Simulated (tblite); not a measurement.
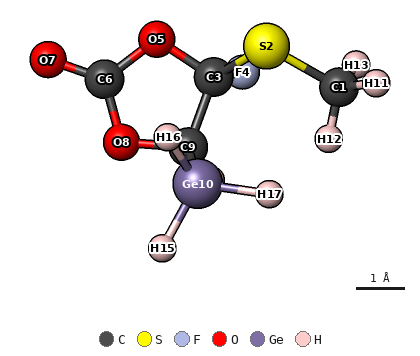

*The input geometry (ball-and-stick view, seen at a tilt; atoms are numbered from 1 in the order of the input). Sticks mark near contacts.*

Bond lengths as drawn: C–C 1.57 Å, C–F 1.39 Å, C–Ge 1.97 Å, C–H 1.09 to 1.11 Å, C–O 1.26 to 1.43 Å, C–S 1.82 to 1.83 Å and Ge–H 1.54 to 1.56 Å.

Geometry relaxation of C4H7FGeO3S

C4H7FGeO3S, SMILES CS[C@]1(F)OC(=O)O[C@@H]1[GeH3], computed with GFN2-xTB geometry optimisation, gas phase (tblite 0.8.0).

**Input**
```
{"job": {"xc": "GFN2-xTB", "basis": "xTB", "kind": "relax"}, "charge": 0, "multiplicity": 1}
C      2.455600    -0.526800     0.452800
S      1.339500     0.816700     1.014700
C      0.323200     0.886800    -0.491300
F      1.133300     0.883900    -1.620100
O     -0.416400     2.108200    -0.500800
C     -1.713500     1.846400    -0.894700
O     -2.576300     2.740500    -1.084400
O     -1.941700     0.506500    -1.038000
C     -0.781500    -0.220500    -0.648400
Ge    -1.242100    -1.225900     0.978700
H      3.042500    -0.890800     1.311500
H      1.858000    -1.373200     0.041200
H      3.133700    -0.134700    -0.312200
H     -0.505300    -0.940900    -1.448800
H     -2.463500    -2.123300     0.685300
H     -1.602800    -0.230000     2.119600
H     -0.049700    -2.110800     1.424900
```

The first line tells a small driver script what to run in tblite; the rest is the geometry in Å.

Launched with:
```bash
OMP_NUM_THREADS=1 python <driver script> task.json out
```

**Output**
```
step      E/eV     max force
  0    -931.80814    5.585
  1    -931.98861    7.361
  2    -932.21963    1.299
  3    -932.25129    0.584
  4    -932.27910    0.397
  5    -932.28820    0.299
  6    -932.29726    0.185
  7    -932.30132    0.186
  8    -932.30671    0.188
  9    -932.31010    0.160
 10    -932.31276    0.121
 11    -932.31461    0.106
 12    -932.31618    0.089
 13    -932.31746    0.081
 14    -932.31871    0.088
 15    -932.31998    0.109
 16    -932.32115    0.117
 17    -932.32201    0.096
 18    -932.32254    0.056
 19    -932.32287    0.040
 20    -932.32287    0.040
 21    -932.32300    0.042
 22    -932.32327    0.048
 23    -932.32340    0.036
 24    -932.32373    0.053
 25    -932.32394    0.047
 26    -932.32425    0.048
 27    -932.32450    0.035
 28    -932.32473    0.046
 29    -932.32495    0.043
 30    -932.32515    0.033
 31    -932.32530    0.029
 32    -932.32543    0.034
 33    -932.32557    0.045
 34    -932.32573    0.043
 35    -932.32590    0.031
 36    -932.32606    0.029
 37    -932.32618    0.028
 38    -932.32628    0.031
 39    -932.32639    0.028
 40    -932.32648    0.024
 41    -932.32657    0.028
 42    -932.32665    0.030
 43    -932.32675    0.029
 44    -932.32685    0.031
 45    -932.32693    0.021
 46    -932.32698    0.020
 47    -932.32702    0.022
 48    -932.32707    0.019
 49    -932.32713    0.022
 50    -932.32722    0.023
 51    -932.32730    0.019
 52    -932.32736    0.017
 53    -932.32741    0.017
 54    -932.32747    0.025
 55    -932.32754    0.031
 56    -932.32761    0.026
 57    -932.32765    0.017
 58    -932.32769    0.016
 59    -932.32773    0.019
 60    -932.32777    0.021
 61    -932.32780    0.014
 62    -932.32782    0.014
 63    -932.32784    0.016
 64    -932.32787    0.017
 65    -932.32790    0.018
 66    -932.32793    0.016
 67    -932.32796    0.020
 68    -932.32801    0.022
 69    -932.32806    0.024
 70    -932.32812    0.022
 71    -932.32816    0.011
 72    -932.32817    0.008
 73    -932.32818    0.007
 74    -932.32819    0.006
 75    -932.32820    0.007
 76    -932.32821    0.008
 77    -932.32822    0.008
 78    -932.32823    0.008
 79    -932.32824    0.008
 80    -932.32824    0.007
 81    -932.32825    0.006
 82    -932.32826    0.008
 83    -932.32826    0.007
 84    -932.32827    0.008
 85    -932.32828    0.008
 86    -932.32828    0.006
 87    -932.32829    0.006
 88    -932.32829    0.012
 89    -932.32829    0.005
 90    -932.32829    0.004
 91    -932.32830    0.003
```

**Trajectory as extended XYZ (Å, eV, eV/Å), 6 of the 12 frames kept, from step=0 to step=91**
```
17
Properties=species:S:1:pos:R:3:forces:R:3 step=0 energy=-931.80814
C     2.4556   -0.5268    0.4528    0.0020  -0.5410  -0.0920
S     1.3395    0.8167    1.0147    0.0520  -0.5170  -0.3410
C     0.3232    0.8868   -0.4913   -1.1790   0.5150  -0.6610
F     1.1333    0.8839   -1.6201   -0.2660  -0.0260   0.6000
O    -0.4164    2.1082   -0.5008   -0.5580  -1.6050  -0.3030
C    -1.7135    1.8464   -0.8947   -2.9200   2.6470  -0.6990
O    -2.5763    2.7405   -1.0844    3.8200  -3.9850   0.8500
O    -1.9417    0.5065   -1.0380    0.6450   1.5650   0.2610
C    -0.7815   -0.2205   -0.6484    0.7110   0.3990  -0.4530
Ge   -1.2421   -1.2259    0.9787   -0.1920  -0.2250   1.3530
H     3.0425   -0.8908    1.3115   -0.3890   0.3410  -0.3190
H     1.8580   -1.3732    0.0412    0.3860   0.6440   0.3000
H     3.1337   -0.1347   -0.3122   -0.2290  -0.0760   0.2020
H    -0.5053   -0.9409   -1.4488   -0.0920   0.6020   0.1320
H    -2.4635   -2.1233    0.6853    0.5560   0.4400   0.0170
H    -1.6028   -0.2300    2.1196    0.1760  -0.5300  -0.6280
H    -0.0497   -2.1108    1.4249   -0.5240   0.3530  -0.2190
17
Properties=species:S:1:pos:R:3:forces:R:3 step=16 energy=-932.32115
C     2.4429   -0.5461    0.4409    0.0050   0.0100  -0.0030
S     1.2706    0.7215    1.0080    0.0550  -0.0560   0.0870
C     0.2783    0.8691   -0.5093    0.0030  -0.0010  -0.0010
F     1.1361    0.8777   -1.5859   -0.0320   0.0030  -0.0040
O    -0.4287    2.0475   -0.4886   -0.0180  -0.0310  -0.0300
C    -1.7226    1.8220   -0.8842   -0.0510   0.0210  -0.0270
O    -2.5135    2.6784   -1.0683    0.0400  -0.0490   0.0390
O    -1.9425    0.5159   -1.0097   -0.0090   0.0030   0.0050
C    -0.7753   -0.2242   -0.6646    0.0290   0.0680  -0.0460
Ge   -1.2023   -1.1941    1.0282    0.0080   0.0480  -0.0240
H     3.0113   -0.8381    1.3180   -0.0020   0.0100  -0.0270
H     1.9031   -1.4001    0.0366    0.0130   0.0060   0.0290
H     3.0980   -0.1153   -0.3106   -0.0070  -0.0010   0.0190
H    -0.5212   -0.8734   -1.5071   -0.0240  -0.0180   0.0130
H    -2.3859   -2.0226    0.6558   -0.0230  -0.0250   0.0190
H    -1.5805   -0.2223    2.0901    0.0330  -0.0050  -0.0530
H    -0.0749   -2.0837    1.4408   -0.0200   0.0160   0.0040
17
Properties=species:S:1:pos:R:3:forces:R:3 step=33 energy=-932.32557
C     2.4523   -0.5471    0.4461   -0.0040   0.0020   0.0010
S     1.2642    0.7014    1.0177   -0.0050  -0.0160   0.0110
C     0.2762    0.8608   -0.5082    0.0180  -0.0080   0.0050
F     1.1397    0.8797   -1.5785    0.0000   0.0040  -0.0180
O    -0.4320    2.0378   -0.4824    0.0120   0.0010   0.0140
C    -1.7269    1.8164   -0.8753   -0.0080   0.0160   0.0050
O    -2.5201    2.6755   -1.0308   -0.0110  -0.0160  -0.0010
O    -1.9428    0.5134   -1.0287   -0.0110  -0.0020   0.0100
C    -0.7773   -0.2288   -0.6828   -0.0100  -0.0080  -0.0050
Ge   -1.2120   -1.1891    1.0139    0.0150   0.0180  -0.0380
H     3.0354   -0.8240    1.3178    0.0040   0.0110  -0.0010
H     1.9229   -1.4134    0.0560    0.0090  -0.0090   0.0050
H     3.0921   -0.1092   -0.3133    0.0010   0.0000  -0.0040
H    -0.5225   -0.8747   -1.5267    0.0010  -0.0140   0.0070
H    -2.4027   -2.0271    0.6807   -0.0040   0.0200  -0.0090
H    -1.5661   -0.1843    2.0484   -0.0090   0.0010   0.0090
H    -0.0875   -2.0752    1.4364    0.0010   0.0000   0.0110
17
Properties=species:S:1:pos:R:3:forces:R:3 step=57 energy=-932.32765
C     2.4742   -0.5498    0.4441   -0.0040   0.0040  -0.0010
S     1.2680    0.6803    1.0169   -0.0100   0.0090  -0.0020
C     0.2777    0.8547   -0.5068    0.0030  -0.0050  -0.0050
F     1.1353    0.8977   -1.5813    0.0110  -0.0070   0.0030
O    -0.4383    2.0272   -0.4584   -0.0020  -0.0060   0.0160
C    -1.7313    1.8052   -0.8592   -0.0010   0.0030   0.0060
O    -2.5323    2.6607   -0.9935    0.0000  -0.0040  -0.0100
O    -1.9366    0.5048   -1.0460    0.0080   0.0030  -0.0010
C    -0.7716   -0.2358   -0.6932    0.0060  -0.0010  -0.0010
Ge   -1.2303   -1.1787    1.0031    0.0000   0.0040   0.0100
H     3.0916   -0.7768    1.3068   -0.0020  -0.0030  -0.0060
H     1.9628   -1.4456    0.0990    0.0030  -0.0020   0.0040
H     3.0790   -0.1168   -0.3463   -0.0100   0.0010  -0.0080
H    -0.5100   -0.8863   -1.5309   -0.0010   0.0050  -0.0060
H    -2.4349   -1.9899    0.6556    0.0010  -0.0020   0.0020
H    -1.5833   -0.1608    2.0261   -0.0030   0.0000   0.0030
H    -0.1270   -2.0781    1.4541    0.0000  -0.0010  -0.0050
17
Properties=species:S:1:pos:R:3:forces:R:3 step=74 energy=-932.32819
C     2.4732   -0.5496    0.4391    0.0010  -0.0040  -0.0020
S     1.2678    0.6734    1.0276    0.0020   0.0010   0.0010
C     0.2793    0.8547   -0.4951    0.0000   0.0000  -0.0010
F     1.1392    0.9085   -1.5678   -0.0030   0.0040  -0.0030
O    -0.4413    2.0239   -0.4390   -0.0020  -0.0010   0.0020
C    -1.7280    1.8019   -0.8606   -0.0020   0.0030   0.0000
O    -2.5280    2.6566   -1.0042   -0.0020   0.0000  -0.0020
O    -1.9279    0.5021   -1.0568    0.0010   0.0020   0.0000
C    -0.7658   -0.2374   -0.6920    0.0010   0.0000   0.0000
Ge   -1.2369   -1.1772    1.0029    0.0000   0.0010   0.0060
H     3.1211   -0.7563    1.2841   -0.0050   0.0010   0.0020
H     1.9637   -1.4572    0.1232    0.0020  -0.0050   0.0020
H     3.0464   -0.1203   -0.3765    0.0000  -0.0020  -0.0010
H    -0.4964   -0.8876   -1.5273    0.0030   0.0010  -0.0010
H    -2.4436   -1.9835    0.6501    0.0030  -0.0010   0.0020
H    -1.5911   -0.1585    2.0255    0.0020  -0.0030  -0.0030
H    -0.1388   -2.0816    1.4570   -0.0020   0.0020  -0.0030
17
Properties=species:S:1:pos:R:3:forces:R:3 step=91 energy=-932.32830
C     2.4723   -0.5537    0.4386   -0.0010  -0.0020   0.0000
S     1.2697    0.6721    1.0276    0.0000   0.0020   0.0020
C     0.2782    0.8574   -0.4922    0.0010   0.0010  -0.0010
F     1.1359    0.9195   -1.5665    0.0010  -0.0010  -0.0010
O    -0.4460    2.0242   -0.4298   -0.0010   0.0000  -0.0010
C    -1.7293    1.8017   -0.8621    0.0000  -0.0020   0.0020
O    -2.5294    2.6555   -1.0105   -0.0010   0.0000   0.0010
O    -1.9258    0.5019   -1.0625    0.0010   0.0000   0.0000
C    -0.7644   -0.2361   -0.6927    0.0020   0.0010  -0.0010
Ge   -1.2361   -1.1756    1.0025    0.0000   0.0010   0.0020
H     3.1251   -0.7530    1.2817   -0.0010   0.0010  -0.0010
H     1.9631   -1.4651    0.1329   -0.0010   0.0000  -0.0010
H     3.0400   -0.1294   -0.3834   -0.0020  -0.0010   0.0010
H    -0.4908   -0.8861   -1.5268    0.0020  -0.0010   0.0000
H    -2.4416   -1.9842    0.6521   -0.0010   0.0000  -0.0020
H    -1.5908   -0.1579    2.0256    0.0020   0.0000  -0.0020
H    -0.1372   -2.0793    1.4555    0.0000   0.0010   0.0000
```

**Summary**

| quantity | value |
| --- | --- |
| outcome | converged |
| total energy | −932.3283 eV |
| hardware | 1 CPU thread, shared host |
| wall time | 0.76 s |
| peak memory | 0.79 GiB |

Hardware used: one thread of Arm Neoverse V1. The machine was shared with other jobs.
